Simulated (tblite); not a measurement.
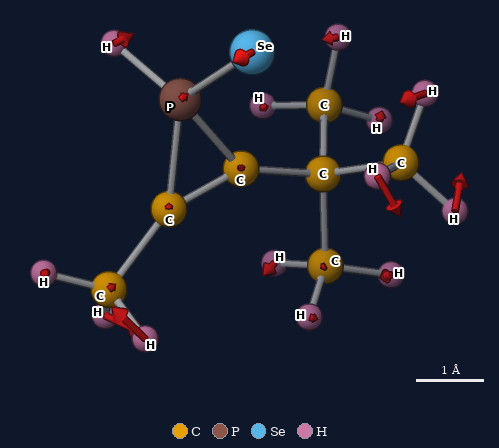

This is a relaxation of C7H13PSe. The starting structure is drawn; red arrows show the displacements, at their true length. The two geometries are superimposed by the best rigid fit.

Style: ball-and-stick. Shown at a tilt.

The calculation used tblite 0.8.0, GFN2-xTB geometry optimisation, gas phase. 

Q: Which element moves most?

A: Hydrogen: up to 0.84 Å, against 0.51 Å for selenium.

Q: What happened in the run?

A: An H atom moves most after the best rigid fit: 0.84 Å. Largest moves by element: H 0.84 Å, Se 0.51 Å, P 0.16 Å, C 0.14 Å. Near-neighbour distances that change, for instance: P–Se 2.035 → 2.086 Å, C–C 1.519 → 1.471 Å, C–H 1.128 → 1.088 Å, C–C 1.502 → 1.532 Å. Among the angles between lasting bonds that change: C–P–Se 114.4° → 127.4°, C–P–H 120.1° → 108.3°, C–C–H 104.7° → 110.6°. Among other motions, torsion angles change about C–C by about 50°, C–C by about 40°, C–P by about 20°. The energy falls by 0.737 eV in 144 geometry steps. The run took 1.2 s on 1 thread of Arm Neoverse V2, with other jobs on the host.
